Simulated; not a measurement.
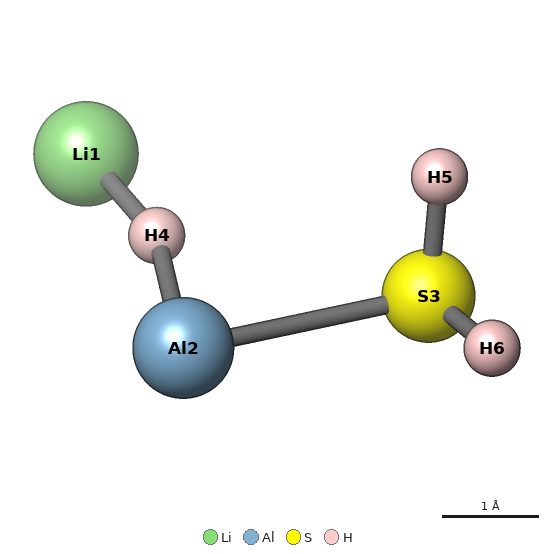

Orthographic view. Atoms fade into the background with distance from the viewer. The species has charge +1 and is a spin singlet. The computed structure is the end point of a PBE0-D4/def2-TZVP optimisation. No frequency run is at hand to confirm it as a minimum.

Give the geometry as a Z-matrix, atoms in numerical order, with these reference atoms: 2 to 1; 3 to 2, 1; 4 to 1, 3, 2; 5 to 3, 2, 4; 6 to 3, 5, 4.

```
Li 
Al   1   3.502
S    2   2.753   1    85.9
H    1   1.689   3    30.8   2     5.9
H    3   1.345   2    98.9   4    74.1
H    3   1.345   5    93.2   4  -135.3
```

The PBE0-D4/def2-TZVP run behind this (6 atoms in its input) needed 42 s (wall time) on 2 threads of Intel Xeon at 2.5 GHz. The host was shared, so the time is rough. The program was a development build.
